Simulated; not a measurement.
# 2H-WSSe under 1T-GeBr2, AB: gap against displacement field D/eps0, fitted and tested on a withheld row

System: 2H-WSSe under 1T-GeBr2, AB, 1 Se, 1 W, 1 S, 2 Br and 1 Ge in the cell. Cell as run: a = 3.433, b = 3.433, c = 49.516 Å, angles 90.0, 90.0, 120.0°, 6 atoms. From the study “The stack of 2H-WSSe under 1T-GeBr2, shifted by a third of the diagonal between two gates”.

Method: plane-wave DFT, PBE-D3(BJ), built-in PAW; response to a displacement field between two gates. The program's warnings: xc potential rough in thin density. Spin-orbit coupling is left out, which matters for the bands of elements this heavy.

The smaller of the gaps on the path and on the k-mesh, counted as 0 under 0.03 eV.

Results; the value marked ? is withheld:

| displacement field D/eps0 (V/nm) | gap (eV) |
| --- | --- |
| -3.619 | 0.4131 |
| -1.8095 | 0.3805 |
| 0 | 0.3391 |
| 1.8095 | 0.2858 |
| 3.619 | 0.2180 |
| 5.4285 | ? |

**Question.** Fit the rows given and predict the gap at displacement field D/eps0 = 5.4285 V/nm.

**Law.** A field shifts band edges to first order where they sit on different layers and to second order through mixing, so the gap is fitted as a parabola in the field. In symbols, E_g = c0 + c1 D + c2 D², with gap in eV.

**Fit.** Least squares on 5 rows gives c0 = 0.339057, c1 = -0.026797 and c2 = -0.0017954.

| displacement field D/eps0 (V/nm) | computed | fit | computed − fit |
| --- | --- | --- | --- |
| -3.619 | 0.4131 | 0.41252 | 0.00058 |
| -1.8095 | 0.3805 | 0.38167 | -0.00117 |
| 0 | 0.3391 | 0.33906 | 0.00004 |
| 1.8095 | 0.2858 | 0.28469 | 0.00111 |
| 3.619 | 0.2180 | 0.21856 | -0.00056 |

The linear term is -0.0268 eV per V/nm and the quadratic one -0.0018 eV per (V/nm)².

**Prediction.** At displacement field D/eps0 = 5.4285 V/nm the law predicts 0.14068 eV. The computed value is 0.1403 eV, 0.00038 below the prediction (0.3 % of it). The row lies beyond the fitted rows, so this is an extrapolation. The miss is smaller than the rms residual of the fit, 0.00081.

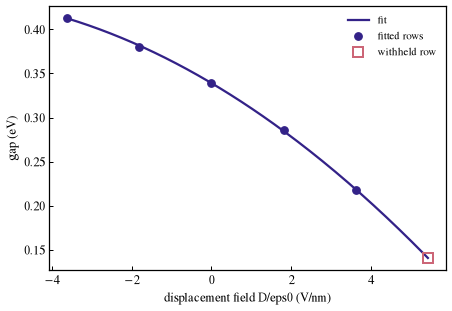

The rows, the fitted law and the withheld row.

Wall times in the study that this comes from, which may hold more runs than are used here (PBE-D3(BJ), GeWSeSBr2, 6 atoms, k-mesh 24×24×1, cutoff 420 eV), all on 4 threads of Arm Neoverse V2, shared host:

| run | runs | wall time |
| --- | --- | --- |
| SCF, bands and DOS | 3 | 70 to 75 s each |
| SCF and bands | 3 | 70 to 76 s each |

[Hosts, paths, dates, database ids (printed as entryN), source tags and the programs' standing remarks are cut or masked in the printed files.]

[Maps of the electrostatic potential energy from the program leave out the sawtooth potential of an applied field or a dipole correction, so their vacuum need not be flat; planar profiles and work functions include it.]
